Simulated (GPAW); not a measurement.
MoSeS (multilayer of trigonal-prismatic sheets), treated twice.

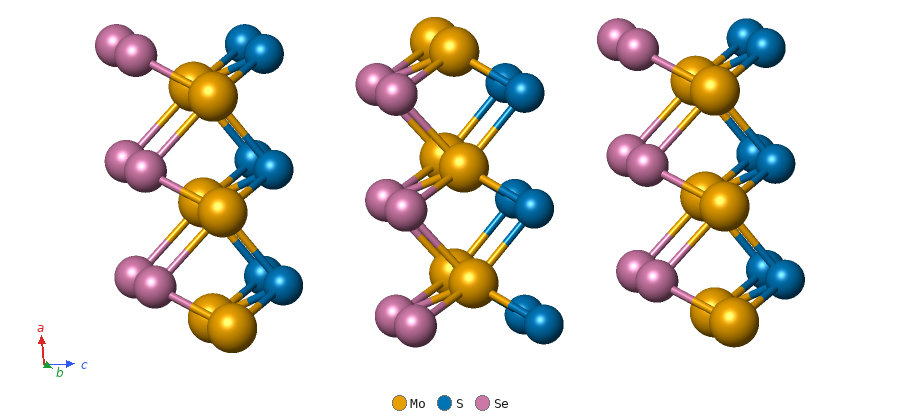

The structure (molybdenum orange, sulfur blue, selenium pink). 3×2×1 cells are drawn.

The cell holds 9 atoms: 3 Mo, 3 S and 3 Se. Its edges and angles: a = 3.178 Å, b = 3.178 Å, c = 26.800 Å, α = 90.0°, β = 90.0°, γ = 120.0°. Vacuum lies along c.

```xyz
9
Lattice="3.1783 0.0000 0.0000 -1.5892 2.7525 0.0000 0.0000 0.0000 26.8000" Properties=species:S:1:pos:R:3
Mo    0.0000    1.8350    7.1740
S     1.5892    0.9175    8.6935
Se    1.5892    0.9175    5.4842
Mo    1.5892    0.9175   13.4578
S     0.0000    1.8350   14.9776
Se    0.0000    1.8350   11.7647
Mo    0.0000    1.8350   19.7420
S     1.5892    0.9175   21.2577
Se    1.5892    0.9175   18.0484
```

The structure was relaxed with LDA. The runs that relaxed it are not among those shown.

The first (GPAW, one-shot HSE06 on LDA, PAW, 6×6×1 mesh, static) moved the gap on the mesh from 0.57 eV to 1.15 eV.

**Question.** What gap does the second give (GPAW, one-shot Hartree-Fock on LDA, PAW, 6×6×1 mesh, static)?

5.29 eV, that is +4.14 eV from the first. Without screening, exchange opens the gap far too much.

Wall times in the study that this comes from, which may hold more runs than are used here (GPAW, MoSeS, 9 atoms, cutoff 450 eV), all on 12 MPI ranks of Arm Neoverse V2, shared host:

| run | level | k-mesh | wall time |
| --- | --- | --- | --- |
| SCF | LDA | 12×12×1 | 35 s |
| hybrid levels | HSE06 on LDA | 6×6×1 | 4.2 s |
| hybrid levels | Hartree-Fock on LDA | 6×6×1 | 4.3 s |

Each time is that of one step. Some steps read the files of earlier runs, which need not all be listed here.

[Paths, hosts, dates, memory and timing lines, banners, echoed tables and standing remarks are left out of the program output.]

[Logs are printed without paths, hosts, clocks, repeated set-up lines and the standing remarks that a program may print on its own settings, such as how far it seeks lower states.]

[Runs of the session that timed out or met a known fault of the program may be left out.]

[Hosts, paths, dates, database ids (printed as entryN), source tags and the programs' standing remarks are cut or masked in the printed files.]
